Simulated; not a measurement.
Run report: TiAl3Ni2, single-point calculation

System: TiAl3Ni2 (P-3m1, 6 atoms in the cell).
Method: DFT, PBE, plane waves, PAW, no spin polarisation.

The structure was made by a generator, so it may or may not be a known phase. Figures and captions count atoms from 1; the log counts them from 0 in places.

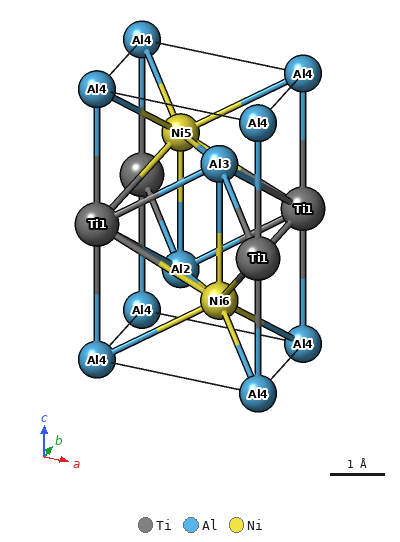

Figure 1. The structure (ball-and-stick view of the cell of the calculation, seen slightly off an axis; atoms are numbered from 1 in the order of the input). An atom can appear more than once, as a periodic image.

Input
```yaml
crystal:
  lattice:
    - [4.0234919379, 2.78e-08, 0.0]
    - [-2.011745993, 3.4844462163, 0.0]
    - [0.0, 0.0, 5.1639824994]
  atoms:
    - { symbol: Ti, position: [0.0, 0.0, 0.5] }
    - { symbol: Al, position: [0.3333333333, 0.6666666667, 0.2536331793] }
    - { symbol: Al, position: [0.6666666667, 0.3333333333, 0.7463668207] }
    - { symbol: Al, position: [0.0, 0.0, 0.0] }
    - { symbol: Ni, position: [0.3333333333, 0.6666666667, 0.7592320985] }
    - { symbol: Ni, position: [0.6666666667, 0.3333333333, 0.2407679015] }
basis:
  ecutwfc: 420
kpoints:
  mp_grid: { grid: [4, 4, 3] }
hamiltonian:
  xc: pbe
scf:
  occupations: { method: gaussian, width: 0.1 }
output:
  forces: true
  eigenvalues: true
  stress: true
```

Launch command:
```bash
dft run input.yaml --threads 4 --pin off --max-ram 8192MiB --backend cpu --events-out ev --progress --plain --runs-dir out
```

Output
```
Engine: dft, aarch64-unknown-linux-gnu
Pseudopotentials: kind: paw
Pseudopotential: Ti, paw, valence charge 12, recommended cutoff 420 eV (normal), Ti.paw
Pseudopotential: Al, paw, valence charge 3, recommended cutoff 420 eV (normal), Al.paw
Pseudopotential: Ni, paw, valence charge 18, recommended cutoff 420 eV (normal), Ni.paw
Functional definition: PBE
  parameter kappa = 0.804
  parameter beta = 0.06672455060314922
  exchange = pbe_x(kappa = kappa, mu = beta*pi^2/3)
  correlation = pbe_c(beta = beta)
Crystal: 6 atoms, lattice volume = 72.397 Å³
Basis set: ecut = 420 eV, 1409 PW (Γ), exchange–correlation on 54×54×72 points (8 copies of the dense FFT grid, shifted against one another)
Bands: 35, of which v1, the nominal top of the filled ones, is band 29 counted from 1 (28 counted from 0)
Symmetry: 12 space group operations
Space group: P-3m1 (ITA 164), of the structure as read, at distance tolerance 4.2e-5 Å
k-points: 9 of 48
Non-local potential: Ti, projectors of the file, l = 0: 3, l = 1: 2, l = 2: 3, l = 3: 1
Non-local potential: Al, projectors of the file, l = 0: 2, l = 1: 2, l = 2: 1
Non-local potential: Ni, projectors of the file, l = 0: 3, l = 1: 2, l = 2: 3, l = 3: 1
PAW form: soft (Blöchl's): semilocal exchange-correlation on the pseudo side does not see the compensation charge
PAW one-centre angular grid: Ti, 590 points (default); XC on 64 Gauss nodes
PAW one-centre angular grid: Al, 110 points (default); XC on 64 Gauss nodes
PAW one-centre angular grid: Ni, 590 points (default); XC on 64 Gauss nodes
Initial density: superposition of atomic densities (neutral atoms: chi_scale 0, normalization atom), corrected by the library's trained network
Initial wavefunctions: pseudopotential atomic-orbital guess
Functional: x = pbe(κ = 0.804, μ = 0.2195149727645171), c = pbe(β = 0.06672455060314922)
SCF iter   1: F=—  HF=-15794.042310 eV  |F-HF|=—  |Δ(HF+E_count)|=         —  Δρ=7.53e-3  dr2=4.01e-2  ethr=1.77e-3  ⟨swp⟩=6.4  Hψ=1311  notcnv=0
preconditioner: auto → Kerker (q_TF=auto, 2.622 Å⁻¹)  [metal: Δε(μ)=0.087 eV  Ē_g=5.576 eV  σ=0.100 eV  W_gap=0.44  n_scr=22 (ndim 8)  ℏωp=25.1 eV  f_vac=0.000  D(μ)=5.41/eV (n_scr^D=60)]
SCF iter   2: F=—  HF=-15794.037086 eV  |F-HF|=—  |Δ(HF+E_count)|=   5.22e-3  Δρ=3.10e-3  dr2=1.01e-2  ethr=7.04e-5  ⟨swp⟩=1.1  Hψ=388  notcnv=0
SCF iter   3: F=—  HF=-15794.034959 eV  |F-HF|=—  |Δ(HF+E_count)|=   2.13e-3  Δρ=7.53e-4  dr2=8.69e-4  ethr=1.77e-5  ⟨swp⟩=2.1  Hψ=427  notcnv=0
SCF iter   4: F=—  HF=-15794.034764 eV  |F-HF|=—  |Δ(HF+E_count)|=   1.96e-4  Δρ=4.84e-4  dr2=1.38e-4  ethr=1.52e-6  ⟨swp⟩=2.0  Hψ=504  notcnv=0
SCF iter   5: F=—  HF=-15794.034732 eV  |F-HF|=—  |Δ(HF+E_count)|=   3.14e-5  Δρ=1.47e-4  dr2=1.09e-5  ethr=2.41e-7  ⟨swp⟩=2.0  Hψ=435  notcnv=0
SCF iter   6: F=—  HF=-15794.034735 eV  |F-HF|=—  |Δ(HF+E_count)|=   2.51e-6  Δρ=4.06e-5  dr2=1.12e-6  ethr=1.91e-8  ⟨swp⟩=2.0  Hψ=468  notcnv=0
SCF iter   7: F=-15794.034734 eV  HF=-15794.034735 eV  |F-HF|=1.85e-8  |Δ(HF+E_count)|=   2.50e-7  Δρ=6.69e-6  dr2=3.16e-8  ethr=1.75e-10  ⟨swp⟩=7.8  Hψ=1507  notcnv=0
SCF 1 converged in 7 iterations: F = -15794.034734 eV  dr2 = 3.16e-8
  greatest PAW one-centre occupation: 1.000 electrons in one spin orbital (limit 2), on the Ni atom at site 5 (counted from 0), in its partial waves of l = 1
```

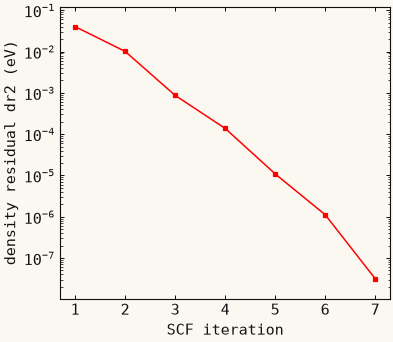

Figure 2. Convergence of the self-consistent field: density residual dr2 against the SCF iteration. The residual falls at every step.

```
SCF converged after 7 iterations
Free energy (F): -15794.034734 eV
Harris-Foulkes:  -15794.034735 eV  (|F-HF|=1.85e-8)
Internal energy: -15794.006862 eV  (E = F + TS)
E sigma→0 (E₀):  -15794.020798 eV
Entropy (-TS):   -0.027872 eV (-4.645 meV/atom)
Fermi energy:    14.405832 eV
--- Per-component energies (eV) ---
  E_band       = -778.873317
  E_kinetic    = 930.461961
  E_local      = -10005.311325  (includes V_loc(G=0)·N_el)
  E_nonlocal   = 1309.768007
  E_hartree    = 4331.494877
  E_xc         = -396.101211
  E_vxc        = -440.521249  (∫ρ·V_xc dr)
  E_paw        = -5711.947568  (= ΣΔE_a)
  E_vpaw       = -1236.253884  (= ΣTr[D̂ρ^β])
  E_aug_tail   = 0.001156  (compensation charges beyond the density's cutoff)
  E_ewald      = -6252.372760
  E_smearing   = -0.027872  (= −TS)
  E_closure    = 0.000000  (closes the sum)
  Σ components = -15794.034734   (vs F -15794.034734, Δ=0.00e0)
--- Forces (eV/Å), atoms counted from 1 ---
  atom   1  Ti    -0.00000000    -0.00000000     0.00000000
  atom   2  Al     0.00000000     0.00000000    -0.02890428
  atom   3  Al    -0.00000000    -0.00000000     0.02890428
  atom   4  Al     0.00000000    -0.00000000    -0.00000000
  atom   5  Ni    -0.00000000     0.00000000     0.04294376
  atom   6  Ni     0.00000000    -0.00000000    -0.04294376
  max |Σ_I F_I| component: 4.63e-18 eV/Å
--- Stress (GPa, compression-positive) ---
       23.298245       0.000000       0.000000
        0.000000      23.298245      -0.000000
        0.000000      -0.000000      21.460856
  P = ⅓ Tr σ = 22.6858 GPa (226.858 kbar)
--- Band table (eV; the first three rows and the last of 9) ---
  k-point 0: bands = ["-89.0828", "-89.0827", "-49.5260", "-49.5260", "-49.5249", "-49.5249", "-49.4192", "-49.4159", "-42.1411", "-18.5074", "-18.5074", "-18.4122", "3.4185", "8.2680", "9.0041", "10.7642", "10.7642", "10.9597", "10.9597", "11.3875", "11.3875", "11.7908", "12.4373", "12.4373", "13.0511", "13.5607", "13.5607", "15.2280", "15.2280", "15.2665", "16.4307", "16.4307", "18.3403", "18.3403", "18.4542"]
  k-point 1: bands = ["-89.0828", "-89.0827", "-49.5258", "-49.5258", "-49.5252", "-49.5252", "-49.4185", "-49.4168", "-42.1411", "-18.5074", "-18.5074", "-18.4140", "3.9883", "6.2053", "10.4221", "10.4221", "10.4403", "11.1052", "11.1052", "11.6102", "11.6596", "11.6596", "12.2528", "12.2528", "13.7621", "13.9427", "13.9427", "15.1333", "15.1333", "16.4821", "16.6550", "16.6550", "17.8332", "17.8332", "18.1635"]
  k-point 2: bands = ["-89.0828", "-89.0827", "-49.5261", "-49.5261", "-49.5253", "-49.5249", "-49.4188", "-49.4163", "-42.1405", "-18.5195", "-18.5103", "-18.4103", "4.2072", "8.6056", "9.1280", "9.9109", "10.6007", "10.9778", "11.2189", "11.3516", "11.6012", "12.0194", "12.0641", "12.3210", "12.7978", "13.0897", "13.1821", "13.9993", "14.3902", "14.8116", "15.8566", "15.9670", "17.3797", "18.9089", "19.1396"]
  k-point 8: bands = ["-89.0828", "-89.0827", "-49.5261", "-49.5259", "-49.5256", "-49.5252", "-49.4178", "-49.4173", "-42.1398", "-18.5269", "-18.5178", "-18.4101", "6.1595", "8.1285", "8.5226", "8.8581", "10.1052", "10.6497", "11.2525", "11.5801", "11.7219", "11.8424", "12.0536", "12.2909", "12.5316", "12.5892", "13.0088", "13.1997", "14.7588", "15.1201", "15.6151", "15.8943", "16.5910", "18.8394", "19.5390"]
```

Results in brief

- outcome: converged
- space group (tolerance 0.01 Å): P-3m1 (164)
- electrons treated: 57
- free energy: −15794.0347 eV
- Fermi energy: 14.406 eV
- gap on the k-point mesh: none (metallic)
- pressure: 22.69 GPa
- largest force (length of the vector): 0.043 eV/Å
- hardware: 4 threads of Arm Neoverse N1, 54 GiB of memory available, shared host
- wall time: 1.2 s (CPU time 3.6 s)
- peak memory: 0.36 GiB

Remarks

Settings chosen away from the usual ones: kpoints.mp_grid.grid set to [4, 4, 3] (from [12, 12, 8]). These settings are looser than, or depart from, a standard set-up, so the numbers are not reference values for this system. The run has no spin polarisation, so a magnetic state may lie lower.
